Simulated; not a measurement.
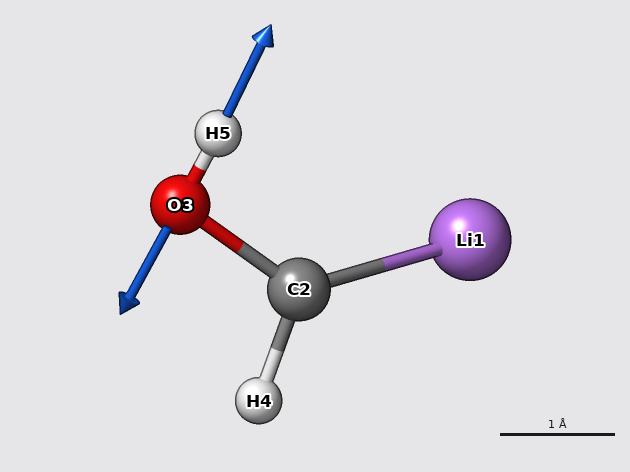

Arrows show the forces on the atoms, 0.04 Å of arrow for 1 eV/Å; forces under a tenth of the largest aren't drawn. The species is neutral and a spin doublet. Level of theory: r2SCAN0-D4/def2-TZVPP.

Along which bond is the force strongest?

O3–H5, now 0.749 Å: the forces push its atoms apart, so a first step downhill lengthens it.

List the force components in the frame of the picture (x right, y up, z towards the viewer), in eV/Å.

| atom | Fx | Fy | Fz |
| --- | --- | --- | --- |
| Li1 | 0.21 | 0.01 | 0.11 |
| C2 | 1.17 | 0.26 | −0.84 |
| O3 | −10.58 | −19.37 | −6.80 |
| H4 | −0.61 | −1.08 | −0.03 |
| H5 | 9.81 | 20.17 | 7.56 |

The r2SCAN0-D4/def2-TZVPP run behind this (5 atoms in its input) took 2.4 s (wall time) on 4 threads (processor not recorded). The program was a development build.
